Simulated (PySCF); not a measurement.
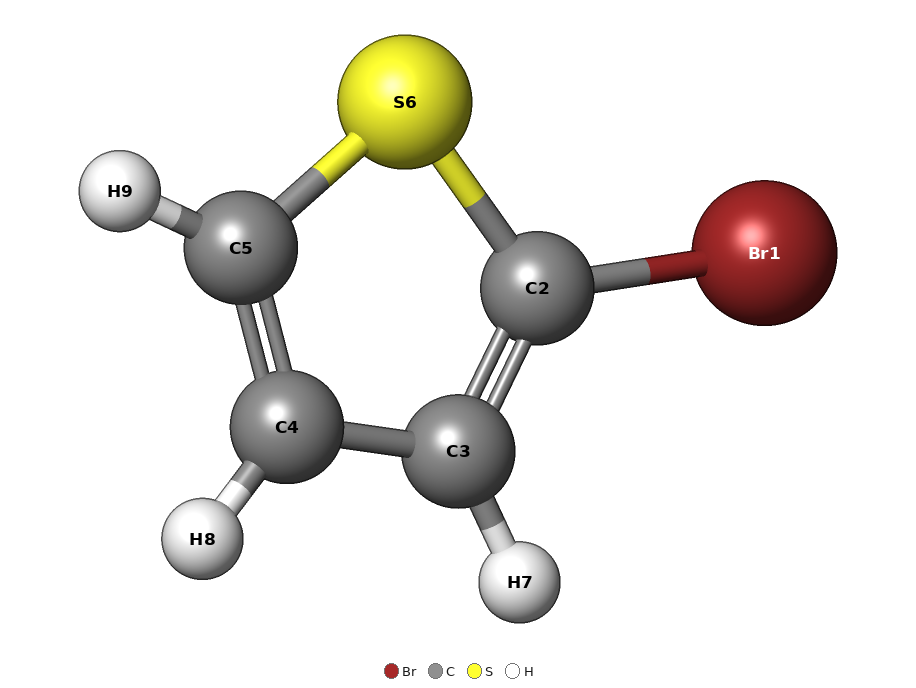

Computed geometry: GFN2-xTB optimisation. No frequency run is at hand to confirm it as a minimum. Properties computed with delta-SCF UKS SCAN, pcX-2 on the ionised atom, pcseg-1 elsewhere, spin-free X2C (PySCF 2.14.0).

Give the core-electron binding energies (to vacuum; p and d levels without spin–orbit splitting) of C2 1s, C3 1s, C4 1s, C5 1s, S6 1s, S6 2p.

```
atom  level  binding energy (eV)
  C2     1s                291.8
  C3     1s                290.5
  C4     1s                290.6
  C5     1s                290.8
  S6     1s               2478.2
  S6     2p                170.6
```

The geometry is semi-empirical. Around Br such bond lengths and angles can be off by a tenth of an ångström or more and by several degrees, and values that hang on the shape move with them.

Timing: the PySCF run behind this (9 atoms in its input) took 59 s on one thread (processor not recorded).
